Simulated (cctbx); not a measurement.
# Structure factors of CsCaBr₃: free atoms against the crystal

CsCaBr₃ in the cubic space group Pm3̄m; a = 5.765 Å. Static structure factors of the conventional cell, from a density by PBE in GPAW (a 450 eV cutoff and 4 × 4 × 4 k-points), are set against those of free spherical atoms at the same places. The cell and the atoms were relaxed with PBE first.

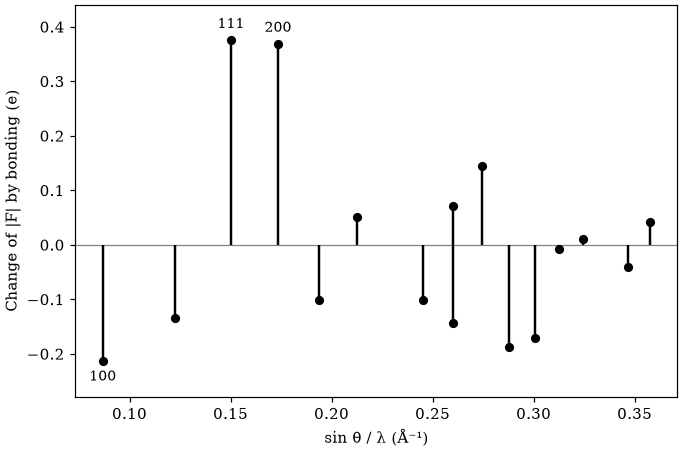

Among the reflections shown the largest change is on 111: |F| goes from 121.84 to 122.21 e, a change of +0.3 %.

| reflection | d (Å) | free atoms (e) | crystal (e) | change (e) |
| --- | --- | --- | --- | --- |
| 100 | 5.765 | 0.60 | 0.39 | −0.213 |
| 110 | 4.076 | 34.36 | 34.22 | −0.135 |
| 111 | 3.328 | 121.84 | 122.21 | 0.375 |
| 200 | 2.882 | 147.71 | 148.07 | 0.368 |
| 210 | 2.578 | 1.81 | 1.71 | −0.101 |
| 211 | 2.353 | 29.84 | 29.89 | 0.051 |
| 220 | 2.038 | 131.66 | 131.56 | −0.102 |
| 221 | 1.922 | 2.16 | 2.23 | 0.071 |

The structure is taken as given: this run doesn't tell whether it is the form that the compound takes at room conditions.

Values given without a source come from calculations.

Wall times in the study that this comes from, which may hold more runs than are used here (CsCaBr3), on shared hosts:

| program | run | level | atoms | k-mesh | cutoff | hardware | wall time |
| --- | --- | --- | --- | --- | --- | --- | --- |
| GPAW | SCF and density | PBE | 5 | 4×4×4 | 450 eV | 4 MPI ranks of Intel Xeon Platinum 8375C at 2.90GHz (Ice Lake) | 8.4 s |
| cctbx | structure factors | – | – | – | – | 1 thread of Intel Xeon Platinum 8375C at 2.90GHz (Ice Lake) | 0.3 s |

Each time is that of one step. Some steps read the files of earlier runs, which need not all be listed here.
